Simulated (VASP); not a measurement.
Geometry relaxation of MoN2 (part 1 of 5)

- system: MoN2 (R3m, 3 atoms in the cell)
- method: Kohn-Sham DFT of a periodic cell, PBE with D3(BJ), VASP PAW PBE potentials, recommended, no spin polarisation (VASP 6.6.1)

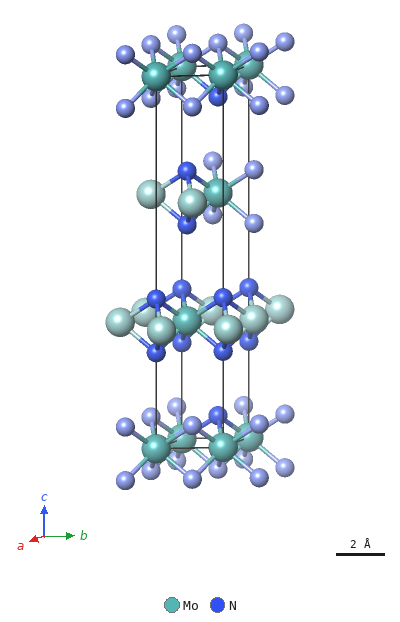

The starting structure (ball-and-stick view of the cell 3 times as large as that of the calculation, set on its symmetry axes, seen slightly off an axis; neighbours outside the cell are drawn fainter). An atom can appear more than once, as a periodic image. Near neighbours in the periodic cell (some may lie outside the picture): Mo has 6 N at 1.98 to 2.04 Å; N has 3 Mo at 1.98 to 2.04 Å.

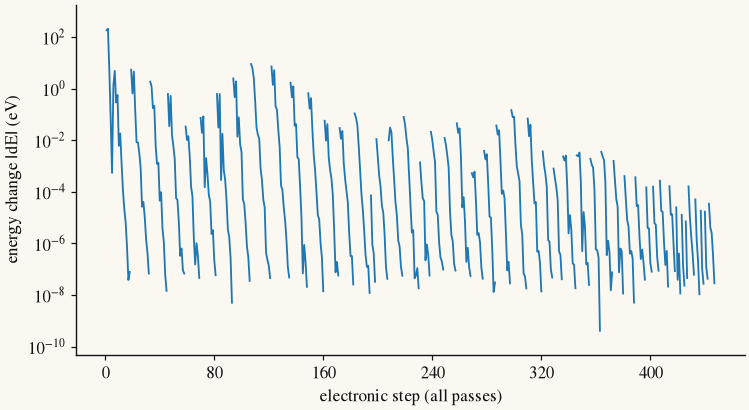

Convergence of the self-consistent field: energy change |dE| against the electronic step. Each stretch between dotted lines is the SCF of one geometry step of a relaxation. The 49 ionic steps take 2 to 18 electronic steps each. The density is held fixed in the first few steps, and dE rises again when its update begins.

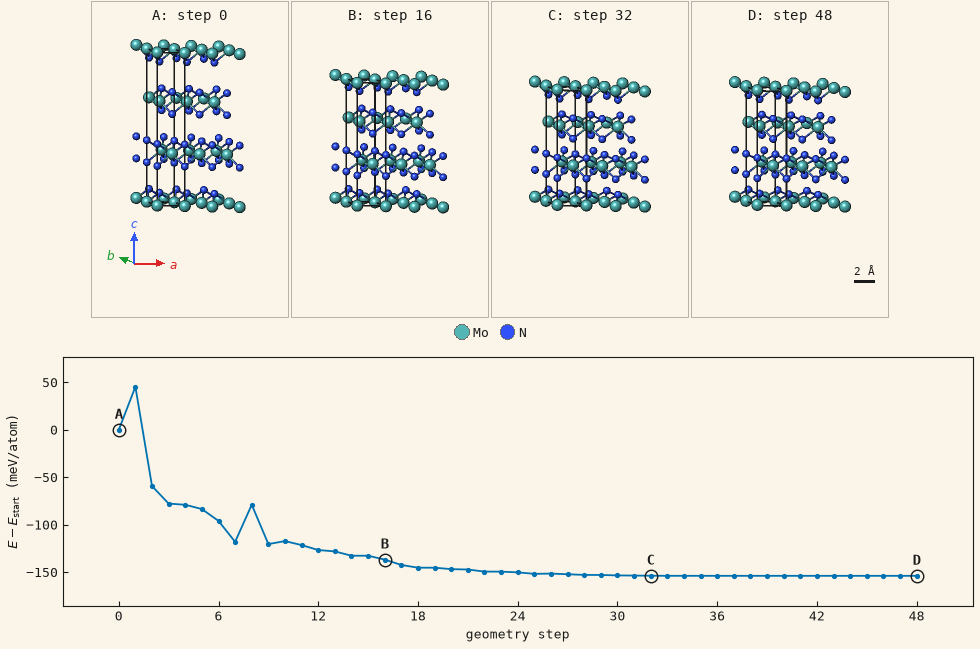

Frames of the relaxation (ball-and-stick view of the cell 3 times as large as that of the calculation, set on its symmetry axes, repeated 3 × 2 × 1, seen slightly off an axis) above the curves, on which the letters mark them (steps are counted from 0).

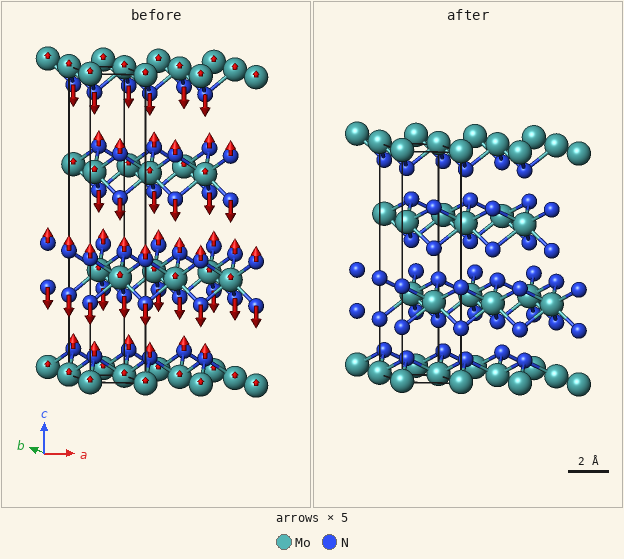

Before (left) and after (right) the relaxation, at one scale (ball-and-stick view of the cell 3 times as large as that of the calculation, set on its symmetry axes, repeated 3 × 2 × 1, seen slightly off an axis). The red arrows give the displacements (without the part carried along by the change of the cell), magnified 5 times. N2 moves most relative to the cell: 0.23 Å. Largest moves by element: N 0.23 Å, Mo 0.07 Å. The drawn cell changes as follows: a = b 2.854 → 3.039 Å (+6.5 %), c 15.938 → 11.933 Å (−25.1 %); the volume changes by −15.1 %. Distances before and after: Mo1–N2 2.039 → 2.128 Å. Among the angles that change: N3–Mo1–N3 92.3° → 100.4°, Mo1–N3–Mo1 92.3° → 100.4°, N2–Mo1–N3 69.7° → 62.0°. The space group stays R3m (No. 160). The energy falls by 154 meV per atom in 48 geometry steps. The largest force component goes from 1.1 to 0.00098 eV/Å. (Atoms are counted from 1 in the order of the input.)

The input and output of the run follow.

## INCAR
```
PREC = Accurate
ENCUT = 520
EDIFF = 1E-7
ISMEAR = 0
SIGMA = 0.02
LREAL = False
LASPH = True
NELM = 80
ALGO = Fast
ISIF = 3
LWAVE = False
LCHARG = False
GGA = PE
IVDW = 12
IBRION = 2
NSW = 80
EDIFFG = -0.002
```

## KPOINTS
```
regular mesh
0
Gamma
  6 6 6
```

## POSCAR
```
MoN2
1.0
    1.4270000000      0.8238788300      5.3126666700
   -1.4270000000      0.8238788300      5.3126666700
    0.0000000000     -1.6477576700      5.3126666700
Mo N
1 2
Direct
    1.0000000000      0.0000000000      0.0000000000
    0.2580000000      0.2580000000      0.2580000000
    0.4020000000      0.4020000000      0.4020000000
```

Command:
```bash
cat potpaw_PBE.64/Mo_sv/POTCAR potpaw_PBE.64/N/POTCAR > POTCAR
mpirun -np 1 vasp_std > vasp.out
```

## OSZICAR
```
N       E                     dE             d eps       ncg     rms          rms(c)
DAV:   1     0.183837930946E+03    0.18384E+03   -0.13951E+04  1032   0.148E+03
DAV:   2    -0.268004156508E+02   -0.21064E+03   -0.20869E+03  1360   0.399E+02
DAV:   3    -0.323707578924E+02   -0.55703E+01   -0.55652E+01  1120   0.711E+01
DAV:   4    -0.324392529180E+02   -0.68495E-01   -0.68443E-01  1440   0.729E+00
DAV:   5    -0.324397942527E+02   -0.54133E-03   -0.54132E-03  1120   0.614E-01    0.457E+01
RMM:   6    -0.310902212393E+02    0.13496E+01   -0.48102E+01  1078   0.419E+01    0.158E+01
RMM:   7    -0.262306173297E+02    0.48596E+01   -0.10523E+01  1024   0.273E+01    0.122E+01
RMM:   8    -0.265212724845E+02   -0.29066E+00   -0.33387E+00  1076   0.915E+00    0.780E+00
RMM:   9    -0.259597671344E+02    0.56151E+00   -0.47441E-01  1046   0.490E+00    0.222E+00
RMM:  10    -0.259536831568E+02    0.60840E-02   -0.23936E-01  1062   0.301E+00    0.142E+00
RMM:  11    -0.259355132932E+02    0.18170E-01   -0.22602E-02  1050   0.123E+00    0.617E-01
RMM:  12    -0.259342360949E+02    0.12772E-02   -0.86935E-03  1076   0.651E-01    0.138E-01
RMM:  13    -0.259343503423E+02   -0.11425E-03   -0.16207E-03  1111   0.298E-01    0.595E-02
RMM:  14    -0.259343715986E+02   -0.21256E-04   -0.33915E-04  1093   0.146E-01    0.349E-02
RMM:  15    -0.259343651153E+02    0.64834E-05   -0.71412E-05  1103   0.667E-02    0.940E-03
RMM:  16    -0.259343658265E+02   -0.71121E-06   -0.12314E-05  1157   0.282E-02    0.277E-03
RMM:  17    -0.259343657886E+02    0.37892E-07   -0.19720E-06  1053   0.106E-02    0.117E-03
RMM:  18    -0.259343658667E+02   -0.78132E-07   -0.30759E-07   741   0.479E-03
   1 F= -.26675850E+02 E0= -.26675071E+02  d E =-.266759E+02
       N       E                     dE             d eps       ncg     rms          rms(c)
DAV:   1    -0.313383611823E+02   -0.54040E+01   -0.20747E+02  1024   0.161E+02    0.200E+01
RMM:   2    -0.306884961046E+02    0.64987E+00   -0.19369E+01  1039   0.391E+01    0.156E+01
RMM:   3    -0.260695859426E+02    0.46189E+01   -0.37299E+00  1034   0.155E+01    0.928E+00
RMM:   4    -0.259259584037E+02    0.14363E+00   -0.22090E+00  1028   0.123E+01    0.254E+00
RMM:   5    -0.259176177013E+02    0.83407E-02   -0.22563E-01  1056   0.470E+00    0.150E+00
RMM:   6    -0.259094130067E+02    0.82047E-02   -0.31209E-02  1137   0.161E+00    0.104E+00
RMM:   7    -0.259061919035E+02    0.32211E-02   -0.91021E-03  1088   0.822E-01    0.545E-01
RMM:   8    -0.259070113945E+02   -0.81949E-03   -0.46984E-03  1061   0.526E-01    0.134E-01
RMM:   9    -0.259069851705E+02    0.26224E-04   -0.13070E-03  1074   0.307E-01    0.577E-02
RMM:  10    -0.259070253867E+02   -0.40216E-04   -0.25750E-04  1108   0.136E-01    0.362E-02
RMM:  11    -0.259070147851E+02    0.10602E-04   -0.67814E-05  1130   0.613E-02    0.963E-03
RMM:  12    -0.259070162219E+02   -0.14368E-05   -0.12368E-05  1148   0.244E-02    0.282E-03
RMM:  13    -0.259070166454E+02   -0.42343E-06   -0.23975E-06  1043   0.111E-02    0.212E-03
RMM:  14    -0.259070167134E+02   -0.68045E-07   -0.39653E-07   746   0.450E-03
   2 F= -.26539633E+02 E0= -.26538477E+02  d E =0.136217E+00
       N       E                     dE             d eps       ncg     rms          rms(c)
DAV:   1    -0.277594694653E+02   -0.18525E+01   -0.63625E+01  1024   0.873E+01    0.191E+01
RMM:   2    -0.265434509583E+02    0.12160E+01   -0.36206E+00  1024   0.188E+01    0.471E+00
RMM:   3    -0.263692152379E+02    0.17424E+00   -0.12393E+00  1033   0.847E+00    0.360E+00
RMM:   4    -0.261542742287E+02    0.21494E+00   -0.41024E-01  1024   0.630E+00    0.172E+00
RMM:   5    -0.261605575358E+02   -0.62833E-02   -0.87353E-02  1090   0.233E+00    0.131E+00
RMM:   6    -0.261617752275E+02   -0.12177E-02   -0.22560E-02  1101   0.110E+00    0.512E-01
RMM:   7    -0.261604399668E+02    0.13353E-02   -0.35695E-03  1092   0.572E-01    0.144E-01
RMM:   8    -0.261604851339E+02   -0.45167E-04   -0.17798E-03  1059   0.340E-01    0.121E-01
RMM:   9    -0.261603882858E+02    0.96848E-04   -0.33147E-04  1068   0.162E-01    0.569E-02
RMM:  10    -0.261603921875E+02   -0.39017E-05   -0.81882E-05  1122   0.733E-02    0.126E-02
RMM:  11    -0.261603910431E+02    0.11444E-05   -0.14283E-05  1087   0.283E-02    0.761E-03
RMM:  12    -0.261603909801E+02    0.62998E-07   -0.25350E-06  1125   0.118E-02    0.408E-03
RMM:  13    -0.261603909944E+02   -0.14382E-07   -0.47613E-07   802   0.517E-03
   3 F= -.26853462E+02 E0= -.26852628E+02  d E =-.177612E+00
       N       E                     dE             d eps       ncg     rms          rms(c)
DAV:   1    -0.267820145224E+02   -0.62162E+00   -0.24733E+01  1072   0.519E+01    0.662E+00
RMM:   2    -0.267471093176E+02    0.34905E-01   -0.27080E+00  1059   0.122E+01    0.601E+00
RMM:   3    -0.262256548585E+02    0.52145E+00   -0.66127E-01  1030   0.709E+00    0.147E+00
RMM:   4    -0.262100147999E+02    0.15640E-01   -0.29188E-01  1041   0.372E+00    0.925E-01
RMM:   5    -0.262040819276E+02    0.59329E-02   -0.26461E-02  1045   0.156E+00    0.499E-01
RMM:   6    -0.262021896687E+02    0.18923E-02   -0.47970E-03  1067   0.593E-01    0.232E-01
RMM:   7    -0.262022462135E+02   -0.56545E-04   -0.22824E-03  1035   0.392E-01    0.471E-02
RMM:   8    -0.262022943343E+02   -0.48121E-04   -0.42464E-04  1078   0.183E-01    0.349E-02
RMM:   9    -0.262022874769E+02    0.68575E-05   -0.76660E-05  1083   0.749E-02    0.174E-02
RMM:  10    -0.262022878051E+02   -0.32825E-06   -0.32712E-05  1061   0.413E-02    0.623E-03
RMM:  11    -0.262022884389E+02   -0.63383E-06   -0.53157E-06  1019   0.175E-02    0.428E-03
RMM:  12    -0.262022883497E+02    0.89266E-07   -0.11190E-06   914   0.771E-03    0.205E-03
RMM:  13    -0.262022882822E+02    0.67480E-07   -0.21786E-07   695   0.333E-03
   4 F= -.26908852E+02 E0= -.26908674E+02  d E =-.553907E-01
       N       E                     dE             d eps       ncg     rms          rms(c)
DAV:   1    -0.262361588802E+02   -0.33871E-01   -0.10656E+00  1040   0.107E+01    0.130E+00
RMM:   2    -0.262259478453E+02    0.10211E-01   -0.10351E-01  1054   0.244E+00    0.112E+00
RMM:   3    -0.262116241259E+02    0.14324E-01   -0.23132E-02  1024   0.134E+00    0.388E-01
RMM:   4    -0.262092047424E+02    0.24194E-02   -0.88074E-03  1031   0.732E-01    0.136E-01
RMM:   5    -0.262090474398E+02    0.15730E-03   -0.12778E-03  1061   0.314E-01    0.800E-02
RMM:   6    -0.262089801332E+02    0.67307E-04   -0.20867E-04  1048   0.134E-01    0.278E-02
RMM:   7    -0.262089818263E+02   -0.16932E-05   -0.71425E-05  1032   0.805E-02    0.145E-02
RMM:   8    -0.262089816742E+02    0.15215E-06   -0.18462E-05  1099   0.365E-02    0.775E-03
RMM:   9    -0.262089826888E+02   -0.10146E-05   -0.33370E-06  1059   0.163E-02    0.463E-03
RMM:  10    -0.262089823527E+02    0.33611E-06   -0.12725E-06   971   0.878E-03    0.682E-04
RMM:  11    -0.262089823983E+02   -0.45631E-07   -0.24931E-07   727   0.383E-03
   5 F= -.26912599E+02 E0= -.26912246E+02  d E =-.591374E-01
       N       E                     dE             d eps       ncg     rms          rms(c)
DAV:   1    -0.262821021622E+02   -0.73120E-01   -0.29447E+00  1024   0.157E+01    0.183E+00
RMM:   2    -0.263014397097E+02   -0.19338E-01   -0.39195E-01  1053   0.457E+00    0.263E+00
RMM:   3    -0.262176098636E+02    0.83830E-01   -0.84014E-02  1030   0.242E+00    0.515E-01
RMM:   4    -0.262177594260E+02   -0.14956E-03   -0.64446E-02  1047   0.157E+00    0.453E-01
RMM:   5    -0.262157268100E+02    0.20326E-02   -0.38534E-03  1024   0.667E-01    0.214E-01
RMM:   6    -0.262152160829E+02    0.51073E-03   -0.11266E-03  1047   0.230E-01    0.122E-01
RMM:   7    -0.262152919752E+02   -0.75892E-04   -0.21632E-04  1026   0.131E-01    0.611E-02
RMM:   8    -0.262152492598E+02    0.42715E-04   -0.17211E-04  1052   0.907E-02    0.148E-02
RMM:   9    -0.262152515855E+02   -0.23257E-05   -0.21135E-05  1059   0.393E-02    0.147E-02
RMM:  10    -0.262152483256E+02    0.32599E-05   -0.11920E-05   982   0.249E-02    0.405E-03
RMM:  11    -0.262152485546E+02   -0.22901E-06   -0.11910E-06   940   0.110E-02    0.106E-03
RMM:  12    -0.262152486129E+02   -0.58285E-07   -0.32466E-07   711   0.386E-03
   6 F= -.26926137E+02 E0= -.26925854E+02  d E =-.135377E-01
       N       E                     dE             d eps       ncg     rms          rms(c)
DAV:   1    -0.268319236747E+02   -0.61668E+00   -0.26922E+01  1024   0.473E+01    0.553E+00
RMM:   2    -0.268630683677E+02   -0.31145E-01   -0.31444E+00  1060   0.132E+01    0.664E+00
RMM:   3    -0.262483387038E+02    0.61473E+00   -0.65843E-01  1032   0.683E+00    0.137E+00
RMM:   4    -0.262480516830E+02    0.28702E-03   -0.28867E-01  1041   0.356E+00    0.114E+00
RMM:   5    -0.262303206880E+02    0.17731E-01   -0.46275E-02  1035   0.185E+00    0.560E-01
RMM:   6    -0.262296406581E+02    0.68003E-03   -0.80230E-03  1042   0.760E-01    0.472E-01
RMM:   7    -0.262293465255E+02    0.29413E-03   -0.25247E-03  1069   0.407E-01    0.785E-02
RMM:   8    -0.262292980127E+02    0.48513E-04   -0.31132E-04  1081   0.165E-01    0.238E-02
RMM:   9    -0.262293014240E+02   -0.34112E-05   -0.11387E-04  1073   0.829E-02    0.157E-02
RMM:  10    -0.262293031788E+02   -0.17549E-05   -0.16142E-05  1060   0.363E-02    0.749E-03
RMM:  11    -0.262293029149E+02    0.26396E-06   -0.45540E-06  1091   0.154E-02    0.320E-03
RMM:  12    -0.262293029099E+02    0.49895E-08   -0.64266E-07   898   0.688E-03
   7 F= -.26963590E+02 E0= -.26963018E+02  d E =-.509912E-01
       N       E                     dE             d eps       ncg     rms          rms(c)
DAV:   1    -0.287192580354E+02   -0.24900E+01   -0.11099E+02  1024   0.966E+01    0.114E+01
RMM:   2    -0.282491263409E+02    0.47013E+00   -0.11817E+01  1067   0.261E+01    0.109E+01
RMM:   3    -0.263428500866E+02    0.19063E+01   -0.21970E+00  1031   0.130E+01    0.297E+00
RMM:   4    -0.263292289046E+02    0.13621E-01   -0.11117E+00  1034   0.711E+00    0.234E+00
RMM:   5    -0.262522331316E+02    0.76996E-01   -0.21002E-01  1032   0.411E+00    0.129E+00
RMM:   6    -0.262453931306E+02    0.68400E-02   -0.44438E-02  1034   0.187E+00    0.114E+00
RMM:   7    -0.262418163896E+02    0.35767E-02   -0.77379E-03  1034   0.846E-01    0.193E-01
RMM:   8    -0.262418672585E+02   -0.50869E-04   -0.21672E-03  1168   0.373E-01    0.563E-02
RMM:   9    -0.262418334128E+02    0.33846E-04   -0.33965E-04  1038   0.168E-01    0.269E-02
RMM:  10    -0.262418397695E+02   -0.63567E-05   -0.65037E-05  1143   0.697E-02    0.950E-03
RMM:  11    -0.262418405138E+02   -0.74428E-06   -0.11990E-05  1086   0.260E-02    0.629E-03
RMM:  12    -0.262418402227E+02    0.29112E-06   -0.26295E-06  1033   0.126E-02    0.359E-03
RMM:  13    -0.262418402579E+02   -0.35151E-07   -0.90312E-07   902   0.654E-03
   8 F= -.27029714E+02 E0= -.27029112E+02  d E =-.117114E+00
       N       E                     dE             d eps       ncg     rms          rms(c)
DAV:   1    -0.352312908485E+02   -0.89895E+01   -0.46980E+02  1024   0.202E+02    0.229E+01
RMM:   2    -0.289729122040E+02    0.62584E+01   -0.33626E+01  1067   0.503E+01    0.128E+01
RMM:   3    -0.263712714693E+02    0.26016E+01   -0.48527E+00  1025   0.224E+01    0.501E+00
RMM:   4    -0.260219437213E+02    0.34933E+00   -0.28753E+00  1025   0.145E+01    0.328E+00
RMM:   5    -0.259896774611E+02    0.32266E-01   -0.33997E-01  1042   0.643E+00    0.254E+00
RMM:   6    -0.260062059057E+02   -0.16528E-01   -0.67402E-02  1055   0.237E+00    0.137E+00
RMM:   7    -0.259948170178E+02    0.11389E-01   -0.41747E-02  1059   0.172E+00    0.377E-01
RMM:   8    -0.259940124499E+02    0.80457E-03   -0.66357E-03  1046   0.863E-01    0.201E-01
RMM:   9    -0.259937297515E+02    0.28270E-03   -0.20511E-03  1101   0.382E-01    0.693E-02
RMM:  10    -0.259937782171E+02   -0.48466E-04   -0.41360E-04  1059   0.195E-01    0.478E-02
RMM:  11    -0.259937531052E+02    0.25112E-04   -0.11719E-04  1129   0.895E-02    0.135E-02
RMM:  12    -0.259937535418E+02   -0.43662E-06   -0.36428E-05  1110   0.428E-02    0.827E-03
RMM:  13    -0.259937537762E+02   -0.23438E-06   -0.62044E-06   992   0.217E-02    0.552E-03
RMM:  14    -0.259937536388E+02    0.13732E-06   -0.17583E-06   974   0.110E-02    0.102E-03
RMM:  15    -0.259937536840E+02   -0.45181E-07   -0.32203E-07   757   0.415E-03
   9 F= -.26912472E+02 E0= -.26911873E+02  d E =0.127344E-03
       N       E                     dE             d eps       ncg     rms          rms(c)
DAV:   1    -0.332079061068E+02   -0.72142E+01   -0.33974E+02  1024   0.177E+02    0.172E+01
RMM:   2    -0.318041216912E+02    0.14038E+01   -0.38131E+01  1033   0.522E+01    0.169E+01
RMM:   3    -0.266141433520E+02    0.51900E+01   -0.46345E+00  1024   0.218E+01    0.579E+00
RMM:   4    -0.264085390577E+02    0.20560E+00   -0.20331E+00  1028   0.102E+01    0.387E+00
RMM:   5    -0.262563572808E+02    0.15218E+00   -0.47800E-01  1039   0.589E+00    0.191E+00
RMM:   6    -0.262318137945E+02    0.24543E-01   -0.82094E-02  1031   0.274E+00    0.942E-01
RMM:   7    -0.262264391246E+02    0.53747E-02   -0.37841E-02  1077   0.161E+00    0.334E-01
RMM:   8    -0.262262640068E+02    0.17512E-03   -0.54409E-03  1096   0.703E-01    0.940E-02
RMM:   9    -0.262263836749E+02   -0.11967E-03   -0.94266E-04  1095   0.255E-01    0.553E-02
RMM:  10    -0.262264084389E+02   -0.24764E-04   -0.20177E-04  1124   0.122E-01    0.292E-02
RMM:  11    -0.262264007699E+02    0.76691E-05   -0.67787E-05  1112   0.681E-02    0.829E-03
RMM:  12    -0.262264021046E+02   -0.13348E-05   -0.12350E-05  1101   0.330E-02    0.219E-03
RMM:  13    -0.262264022239E+02   -0.11925E-06   -0.28492E-06  1053   0.139E-02    0.922E-04
RMM:  14    -0.262264022714E+02   -0.47538E-07   -0.51248E-07   760   0.610E-03
  10 F= -.27036833E+02 E0= -.27036373E+02  d E =-.124234E+00
       N       E                     dE             d eps       ncg     rms          rms(c)
DAV:   1    -0.279304984745E+02   -0.17041E+01   -0.82413E+01  1024   0.845E+01    0.101E+01
RMM:   2    -0.274685331302E+02    0.46197E+00   -0.79456E+00  1060   0.223E+01    0.878E+00
RMM:   3    -0.262472801727E+02    0.12213E+01   -0.13036E+00  1025   0.110E+01    0.254E+00
RMM:   4    -0.262106453759E+02    0.36635E-01   -0.70612E-01  1029   0.599E+00    0.168E+00
RMM:   5    -0.261686067100E+02    0.42039E-01   -0.12977E-01  1024   0.354E+00    0.981E-01
RMM:   6    -0.261664164842E+02    0.21902E-02   -0.31024E-02  1035   0.162E+00    0.867E-01
```

Cost: the PBE+D3(BJ) cell relaxation behind this (3 atoms in its input) took 34 min (wall time) on one MPI rank of Intel Xeon Platinum 8259CL (Skylake/Cascade Lake). The host was shared with other jobs.
